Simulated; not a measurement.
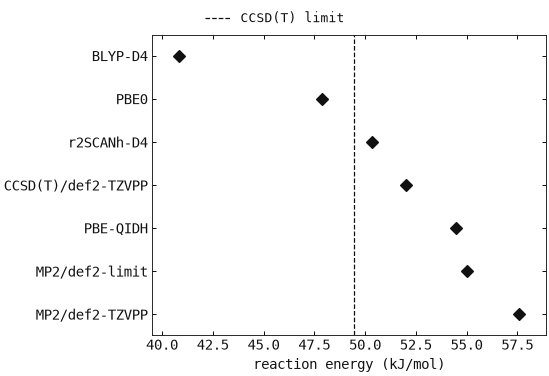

Electronic reaction energy of Ge₂H₆Te ([GeH3][Te][GeH3]) + CH₅ClSn ([CH3][SnH2][Cl]) → CH₆GeTe (C[Te][GeH3]) + SnGeH₅Cl ([Cl][SnH2][GeH3]) (SMILES in brackets) at several levels (functionals in def2-TZVPP unless a basis is named), isolated molecules at PBE0-D4 triple-zeta geometries, minima by their frequencies, no zero-point or thermal terms. The line is frozen-core CCSD(T) at the basis limit (MP2 extrapolated from triple and quadruple zeta, plus CCSD(T) less MP2 in a smaller set). PBE-QIDH holds a correlation term that converges slowly with the basis, so part of the distance to the limit is basis error. No dispersion term is added to PBE0 and PBE-QIDH. The distance of CCSD(T)/def2-TZVPP and MP2/def2-TZVPP to the limit includes basis error. Core potentials past Kr.

> Which level comes closest to the line (CCSD(T) limit), and which misses most?

Closest r2SCANh-D4 (50.4 kJ/mol), against 49.4 kJ/mol; farthest BLYP-D4 (40.9 kJ/mol).

> Give the values.

```csv
level,kJ/mol,less CCSD(T) limit
BLYP-D4,40.9,−8.6
PBE0,47.9,−1.5
r2SCANh-D4,50.4,0.9
CCSD(T)/def2-TZVPP,52.0,2.6
PBE-QIDH,54.5,5.1
MP2/def2-limit,55.0,5.6
MP2/def2-TZVPP,57.6,8.1
CCSD(T) limit,49.4,0.0
```

Caveats: no scalar relativity up to krypton; outer-core shells are correlated without core-valence functions, which makes the correlated values less sure; spin-orbit coupling is left out, and with Sn and Te it can shift these values.
